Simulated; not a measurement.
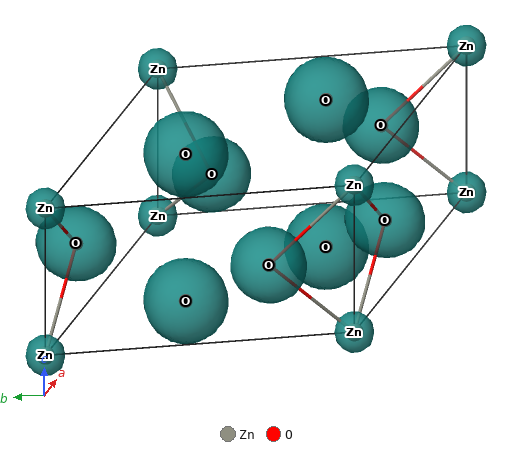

ZnO$_{5}$. Isosurfaces of the magnetisation density (up minus down) at +0.3 (teal) and −0.3 e/Å³ (pink), seen at an oblique angle. Sticks mark near contacts.

Space group P-62m; a structure generated by program, which may or may not match a known phase; spin-polarised.

These are results of an electronic-structure code, DFT PBE, scalar-relativistic, plane waves, PAW, not measurements.

The density is the valence pseudo-density of a PAW calculation; it isn't the true density close to the nuclei.

### Describe the spin distribution.

The largest spin moments sit on O: +1.9 μB (×2) and +1.2 μB (×3) in one cell of 6 atoms, with smaller moments on other sites: Zn (up to +0.16 μB): parallel moments (a ferromagnetic arrangement) in this solution. The cell of the calculation (6 atoms) carries 8.0 μB of net spin moment. Only one sign reaches the isovalue.

Cost: the PBE cell relaxation behind this (6 atoms in its input) took 10 min of wall time on one thread of Arm Neoverse N1, with a peak memory of 0.72 GiB. The host was shared with other jobs. The program was a development build.
